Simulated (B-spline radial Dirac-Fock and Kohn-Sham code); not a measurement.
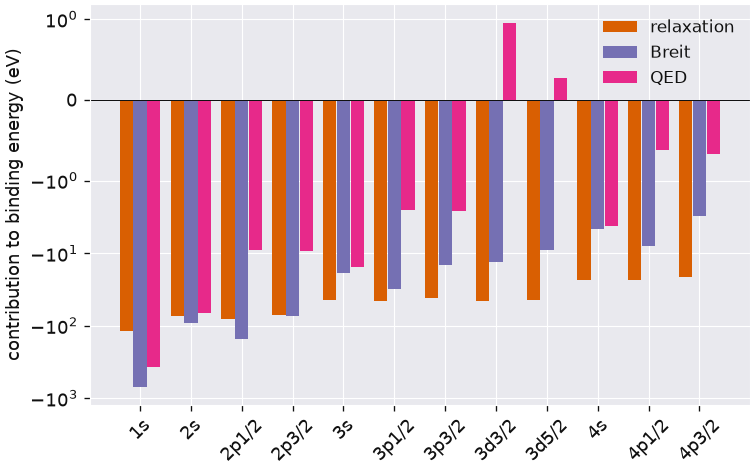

Bars give the relaxation, Breit and QED contributions (eV) to the binding energies of the deepest subshells, counted from the Koopmans value, on an axis that is logarithmic beyond ±1 eV. System: neutral No ([Rn] 5f14 7s2). Method: Dirac–Fock ΔSCF (average of configuration, Fermi nucleus, Breit and QED terms, no correlation) (computed with a B-spline radial atomic code).

Q: For which subshell is the relaxation energy largest in size?

A: 1s, −119 eV.
